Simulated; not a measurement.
System: the neptunium ion Np³¹⁺, configuration [Kr] 4d10 4f14 5s2. Level of theory: non-relativistic Kohn-Sham, exchange-only B88, spin-polarised, spherical densities, point nucleus. Computed with the in-house radial solver.

```
Z 93
configuration [Kr] 4d10 4f14 5s2
relativity non-relativistic
functional b88,
spin polarised
nucleus point
```

Wanted: the radial probability densities P² of 5s and 4d.

4d: outer maximum at 0.324 bohr, ⟨r⟩ = 0.349 bohr, 1 node, eigenvalue −1604 eV; 5s: outer maximum at 0.662 bohr, ⟨r⟩ = 0.664 bohr, 4 nodes, eigenvalue −990.5 eV.

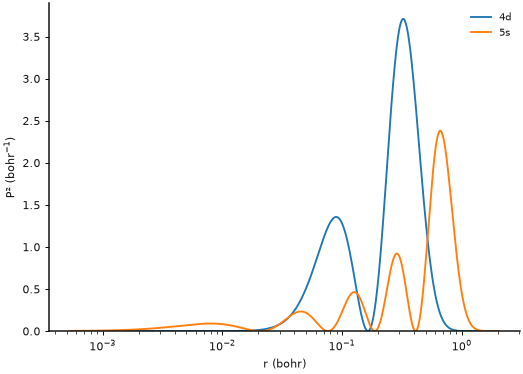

Time and hardware: the run behind this took 0.19 s of wall time on one thread (processor not recorded).
